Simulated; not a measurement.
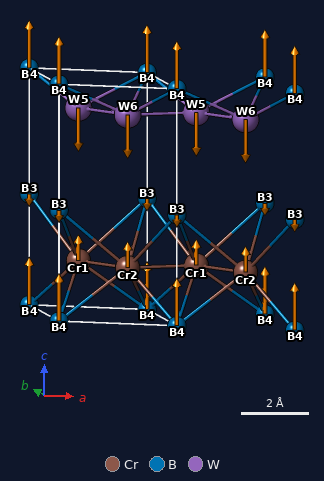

A relaxation of a crystal of CrBW (a generated structure, set up in P6mm) (coarse preliminary run). The starting structure is drawn; orange arrows show the displacements (the part carried along by the change of the cell is left out), 3 times their true length.

Style: ball-and-stick. Shown: the cell of the calculation, repeated 2 × 1 × 1 with one cell outlined, slightly off an axis.

Method: DFT PBE, scalar-relativistic, plane waves, PAW. Settings: plane-wave cutoff 420 eV; k-point mesh 6 × 6 × 4; occupations gaussian; smearing width 0.1 eV; collinear spin; cell and atoms relaxed; force threshold 0.04 eV/Å; at most 70 steps.

Q: What did the optimiser do to the structure, and how much energy did it gain?

A: The atom that moves furthest relative to the cell is B4 (0.49 Å along +c). Largest moves by element: B 0.49 Å, W 0.45 Å, Cr 0.27 Å. Cell: a = b 3.690 → 4.176 Å (+13.2 %), c 7.199 → 4.977 Å (−30.9 %). Volume −11.5 %. Near-neighbour distances that change, for instance: Cr1–W5 4.648 → 2.488 Å, B3–B4 3.373 → 1.704 Å, B3–W5 3.540 → 2.914 Å, B4–W5 2.353 → 2.913 Å. New bonds form, among them: B3–B4 (3.37 → 1.70 Å), Cr1–W5 (4.65 → 2.49 Å), Cr2–W6 (4.65 → 2.49 Å). The space group (tolerance 0.01 Å) goes from P6mm (No. 183) to P6/mmm (No. 191). Over 12 accepted moves (15 points after the start) the energy falls by 1525 meV per atom. Largest force component: 2.7 eV/Å at the start, 0.0046 eV/Å at the end. The pressure goes from 37.40 to 0.06 GPa. The line search rejected the trial step at point 8 of the run. At 2 points the geometry stayed and the basis and grid were re-selected for the new cell (energy shift of 6.9 meV per atom at most each time). The program noted that the starting moments weren't kept. The run may lie on a higher electronic state than the lowest, so the end point isn't shown to be the ground-state structure. The run took 4.6 min on 1 thread of Intel(R) Xeon(R) Platinum 8488C (Sapphire Rapids) (shared host), peak memory 0.44 GiB.
